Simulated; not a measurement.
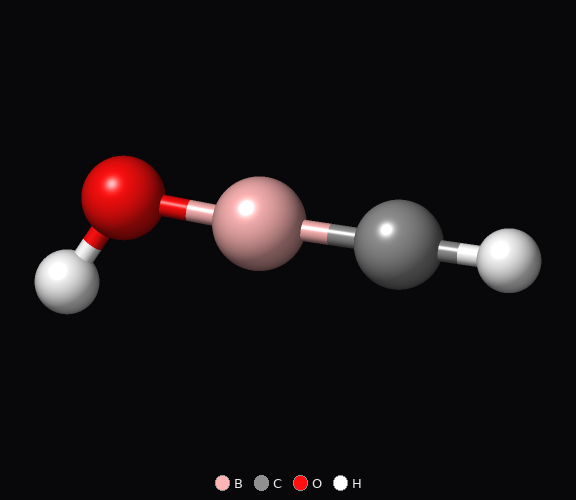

Rendered structure (ball-and-stick style).

The species is neutral and a spin doublet.

What does the picture show?

The molecule is CH₂BO. It is an open-shell species. All atoms lie on one plane. Coordination: 1 B linear; 1 C linear; 1 O bent.

The parts below concern this one geometry. Atoms keep their numbers from picture to picture. The geometry was computed by an optimisation with PBE0-D4/def2-TZVP. No frequency run is at hand to confirm it as a minimum.

Shape

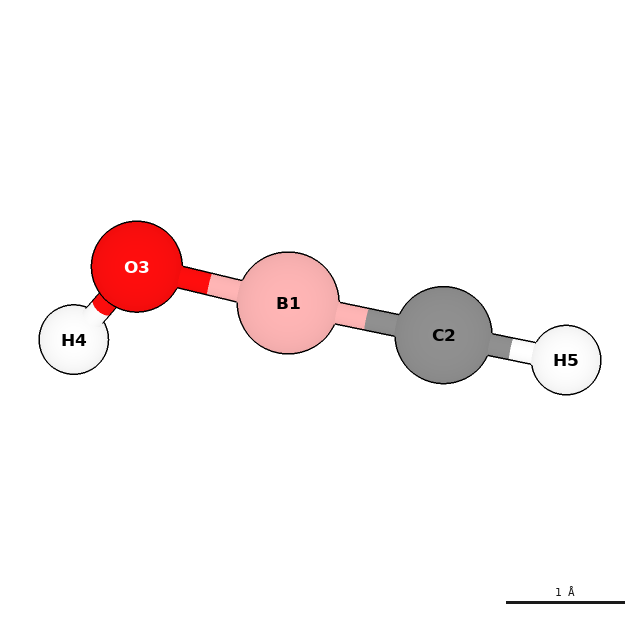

Numbered structure. No frequency run is at hand to confirm it as a minimum.

Give these bond angles: C2–B1–O3, B1–C2–H5, B1–O3–H4.

```tsv
angle	degrees
C2–B1–O3	177.9
B1–C2–H5	179.8
B1–O3–H4	115.5
```

Dipole moment

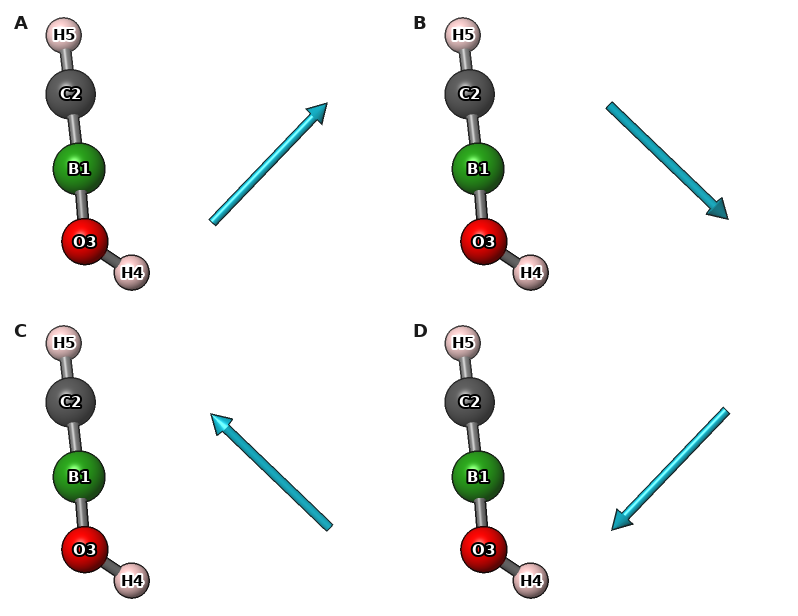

The same molecule four times, each with an arrow. No frequency run is at hand to confirm it as a minimum. Properties computed with UKS PBE0-D4/def2-TZVP.

> Which arrow points along the dipole moment, from the negative to the positive end?

B. The dipole moment is 1.97 D; it points from the side of H5 to the side of H4 (the outermost atoms at the two ends).

Electronic properties

No frequency run is at hand to confirm it as a minimum. Properties computed with UHF-CCSD(T), frozen core/def2-TZVPP.

Predict the main results.

- ⟨S²⟩ of the determinant: 0.768
- T1 diagnostic: 0.017

Charges

The questions are on Mulliken charges. No frequency run is at hand to confirm it as a minimum. Level of theory: UKS PBE0-D4/def2-TZVP.

Give the Mulliken charges atom by atom.

| atom | value (e) |
| --- | --- |
| B1 | −0.12 |
| C2 | −0.05 |
| O3 | −0.37 |
| H4 | 0.35 |
| H5 | 0.19 |

Mulliken values depend strongly on the basis set and can even reverse the polarity of a bond.

Wall times with 5 atoms in the input: CCSD(T)/def2-TZVPP, 21 s; PBE0-D4/def2-TZVP, 25 s. They ran on 2 threads of Arm Neoverse V2. Launch command: `dft run in.yaml --threads 2 --pin off --events-out ev --progress --plain --max-ram 4352MiB`. Each time covers all that its run computed. The hosts were shared, and the program was a development build.
